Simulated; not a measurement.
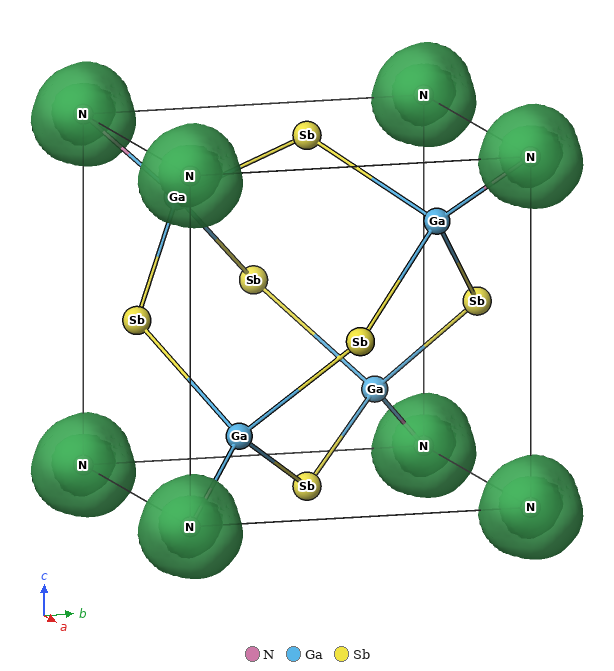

Ga4Sb3N. Isosurface of the ELF at 0.75 (green), seen slightly off an axis. Only the valence region is drawn (cores and ρ < 0.01 e/Å³ removed). Sticks mark near contacts.

Space group P-43m; started from the ordered alloy on zincblende lattice prototype, which need not be the ambient phase; computed pressure about 2 GPa in this cell.

All numbers below come from DFT, PBE, plane waves, PAW.

Input

```
crystal:
  lattice:
    - [5.728403414, 0.0, 0.0]
    - [0.0, 5.728403414, 0.0]
    - [0.0, 0.0, 5.728403414]
  atoms:
    - { symbol: "N", position: [0.0, 0.0, 0.0] }
    - { symbol: Ga, position: [0.790403134, 0.790403134, 0.790403134] }
    - { symbol: Sb, position: [0.5, 0.5, 0.0] }
    - { symbol: Ga, position: [0.209596866, 0.209596866, 0.790403134] }
    - { symbol: Sb, position: [0.5, 0.0, 0.5] }
    - { symbol: Ga, position: [0.209596866, 0.790403134, 0.209596866] }
    - { symbol: Sb, position: [0.0, 0.5, 0.5] }
    - { symbol: Ga, position: [0.790403134, 0.209596866, 0.209596866] }
kpoints:
  mp_grid: { grid: [4, 4, 4] }
  band_path:
    path:
      - [[0.0, 0.0, 0.0], [-2.636631992477e-51, 0.5, -1.232759395432e-33], [0.5, 0.5, -1.868751174439e-33], [0.0, 0.0, 0.0], [0.5, 0.5, 0.5], [-2.636631992477e-51, 0.5, -1.232759395432e-33]]
      - [[0.5, 0.5, 0.5], [0.5, 0.5, -1.868751174439e-33]]
    npoints: 10
hamiltonian:
  xc: pbe
scf:
  occupations: { method: fermi_dirac, width: 0.02 }
  n_extra_bands: 6
output:
  forces: true
  stress: true
  eigenvalues: true
  write_density: true
  write_potential: true
  elf: true
  volumetric_format: npy
```

Run with:

```sh
dft run input.yaml --threads 4 --pin off --max-ram 6451MiB --backend cpu --events-out ev --progress --plain --runs-dir out
```

Below, planes, directions and counts refer to the conventional cell (a = 5.73 Å, b = 5.73 Å, c = 5.73 Å, α = 90.00°, β = 90.00°, γ = 90.00°).

### Identify the bonds, lone pairs and shells in this picture.

The surface consists of one region wrapped around N (its valence shell), counted in one cell of 8 atoms. Regions shared between cells count once.

Values along some short contacts:
Ga–N (2.08 Å): the ELF peaks at about 0.85 in the valence shell of N, 0.7 Å from its nucleus, and is about 0.45 at the midpoint. Ga–Sb (2.64 Å): the ELF peaks at about 0.70 between the atoms.

The PBE band structure behind this (8 atoms in its input) needed 12 s of wall time on 4 threads of Arm Neoverse V2, with a peak memory of 0.79 GiB. The host was shared, and the program was a development build.
